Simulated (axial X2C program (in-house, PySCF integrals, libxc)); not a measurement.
# Relativistic diatomic calculation for RfB⁻

System: RfB⁻, single determinant with M_S = 2 and |Λ| = 2.
Method: PBE0, spin-free X2C-1e, Rf dyall-acv3z, B dyall-av3z (cores contracted) (axial X2C program (in-house, PySCF integrals, libxc)).

**Outcome**

- outcome: not converged in a step after the SCF shown
- largest ⟨S²⟩ along the curve: 6.09
- hardware: 1 thread of Arm Neoverse V2, 24 GiB of memory available, shared host
- wall time: 1.6 s
- peak memory: 0.63 GiB

**What went wrong**

The SCF whose log is shown converged, but a later step did not. The run therefore gave no full result.

**Input file**
```
{"zs": [104, 5], "q": -1, "bas": ["dyall-acv3z", "dyall-av3z"], "levels": ["PBE0", "HF", "PBE"], "cc": true, "r0": 2.42, "thr": -1.0, "nmax": 90, "npts": 10, "nst": 2, "ntry": 6}
```

The line is the task of a batch: nuclear charges, charge, bases, the levels to run, a first guess of the distance and further settings. This report covers PBE0 without spin-orbit coupling. The log is that of the reference distance 2.237 Å.

Launched within a batch (the task file carries these settings):
```bash
python <driver script> task.json out
```

**Log**
```
spin-free X2C-1e  PBE0
basis functions 289  fitting functions 1330  grid points 5079
iter        total energy     max residual
   1     -38553.400402224     2.97e+01
   2     -38554.038900468     1.28e+00
   3     -38554.055499986     2.53e-01
   4     -38554.056101489     4.99e-01
   5     -38554.059283452     5.99e-02
   6     -38554.059549784     6.99e-02
   7     -38554.059602088     2.19e-02
   8     -38554.059609477     6.98e-03
   9     -38554.059610800     4.60e-03
  10     -38554.059611141     7.73e-04
  11     -38554.059611223     1.21e-03
  12     -38554.059611253     9.51e-05
  13     -38554.059611259     5.50e-05
  14     -38554.059611259     1.52e-05
converged
one-electron -52367.21043711  Coulomb 14310.87631295  exact exchange -152.31383010  xc functional -468.42111148  nuclear repulsion 123.00945448
```

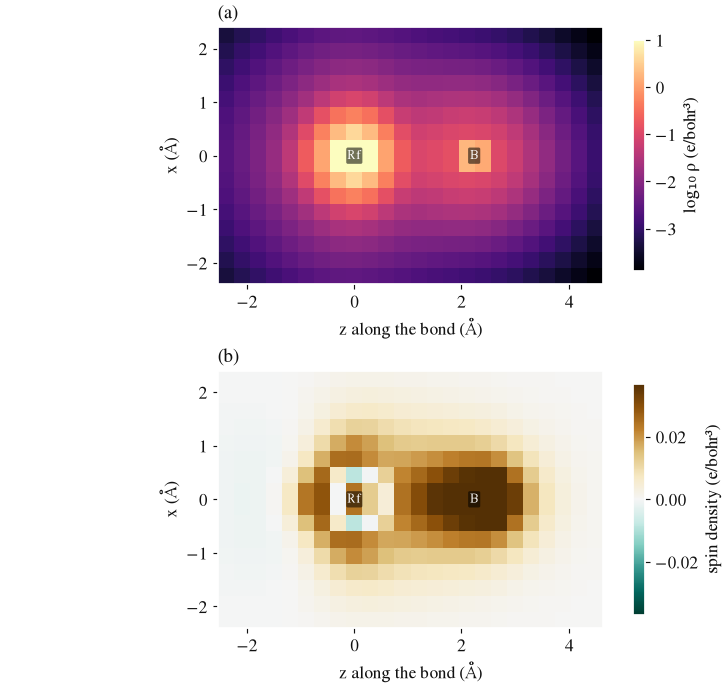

Fig. 1: (a) electron density on a logarithmic scale; (b) spin density, in a plane that holds the axis, at 2.24 Å, on points 0.3 Å apart (one half computed, the other mirrored); the structure near the nuclei is finer than these points.

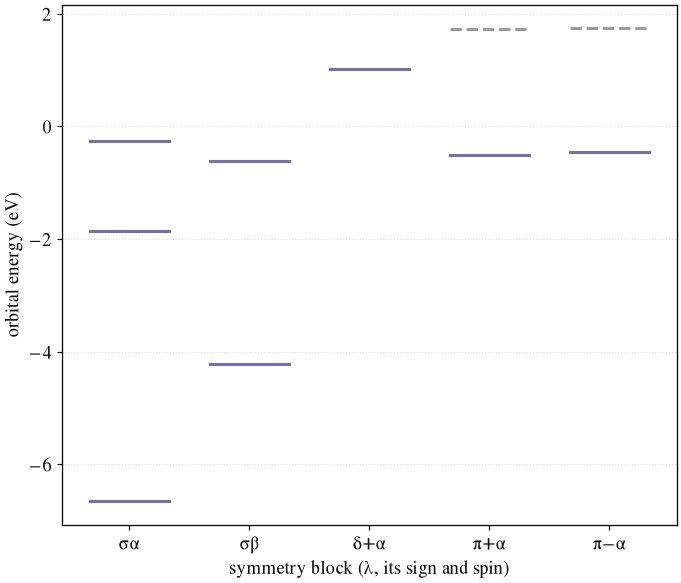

Fig. 2: Orbital energies near the frontier at 2.24 Å, filled (solid) and empty (dashed); a label such as π−α means λ = −1 and α spin. The highest filled orbital (δ+α; 94 % Rf d, 4 % B d) lies at 1.02 eV, the lowest empty one (π+α; 98 % Rf p) at 1.74 eV. A filled level above zero is held only by the finite basis .
